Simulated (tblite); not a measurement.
Frequency calculation, with input and output: C3H5ClO2Si (charge −1)

System: C3H5ClO2Si, charge −1, multiplicity 2.
Method: GFN2-xTB harmonic vibrations, gas phase (tblite 0.8.0).

It belongs to a series of runs on one base structure; here: electron added.

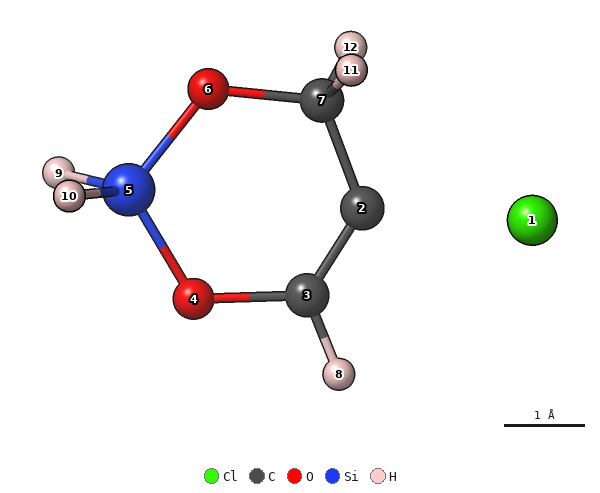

*The input geometry (ball-and-stick view, seen at a tilt; atoms are numbered from 1 in the order of the input). Sticks are drawn by distance; a stretched bond gets none, so the picture shows separate pieces.*

### The input
```
{"job": {"kind": "ir", "xc": "GFN2-xTB", "basis": "xTB"}, "charge": -1, "multiplicity": 2}
Cl    -2.887186     1.719388     0.713224
C     -1.083115     0.523572    -0.205955
C     -0.148604     1.210564    -0.795118
O      1.218006     0.792400    -0.885225
Si     1.664809    -0.566953    -0.136674
O      0.389685    -1.308435     0.534194
C     -0.927249    -0.729209     0.538897
H     -0.279926     2.152836    -1.301534
H      2.225620    -1.487026    -1.133734
H      2.627069    -0.244428     0.924707
H     -1.200720    -0.563560     1.587710
H     -1.597191    -1.499835     0.133480
```

The first line tells a small driver script what to run in tblite; the rest is the geometry in Å.

Launched with:
```bash
OMP_NUM_THREADS=1 python <driver script> task.json out
```

### Log
```
mode    cm-1     km/mol
  1      41.4      2.61
  2      56.3      7.74
  3      95.1      1.85
  4     110.5      3.79
  5     233.4     12.31
  6     374.2     12.90
  7     404.2      3.05
  8     422.3      6.74
  9     557.8      3.48
 10     601.6    156.36
 11     666.4     59.97
 12     731.2     25.40
 13     745.0      5.75
 14     755.9    229.12
 15     825.5    326.39
 16     840.8    310.28
 17     915.7     63.95
 18     963.2      2.74
 19     982.5     58.09
 20    1040.3    466.47
 21    1194.3      4.30
 22    1242.4     22.03
 23    1303.9     24.99
 24    1456.6      1.42
 25    1701.8     41.48
 26    2168.7    574.64
 27    2226.4    379.87
 28    2866.3     67.04
 29    2909.3     46.76
 30    3075.5     46.86
```

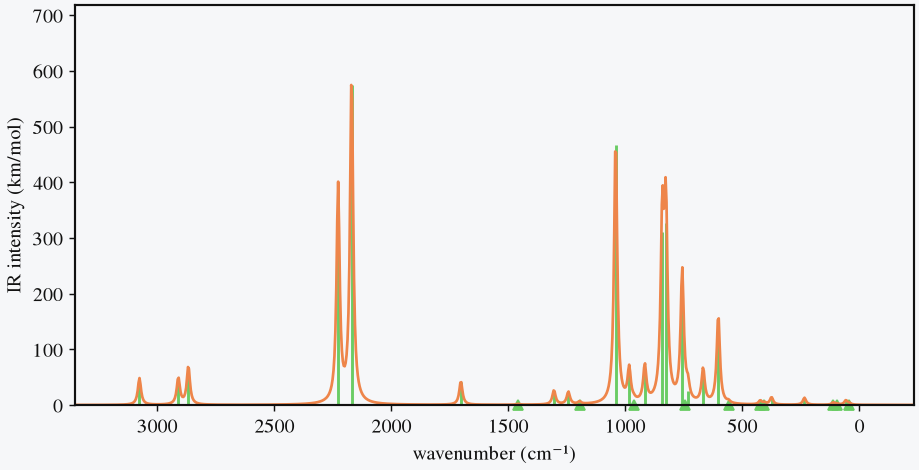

*Harmonic infrared spectrum, unscaled: sticks (degenerate modes added up, dark ones marked on the axis) with a Lorentzian envelope of 16 cm⁻¹ full width, scaled to the tallest stick.*

30 modes from 41 to 3076 cm⁻¹, none imaginary. The strongest line is at 2169 cm⁻¹ (575 km/mol).

### Results in brief

| quantity | value |
| --- | --- |
| outcome | converged |
| total energy | −643.0697 eV |
| zero-point energy | 45.0440 kcal/mol |
| hardware | 1 CPU thread, shared host |
| peak memory | 0.18 GiB |

Time and hardware: the GFN2-xTB harmonic vibrations run behind this (12 atoms in its input) needed 0.38 s of wall time on one thread of Arm Neoverse V1. The machine was shared, so the time is rough.
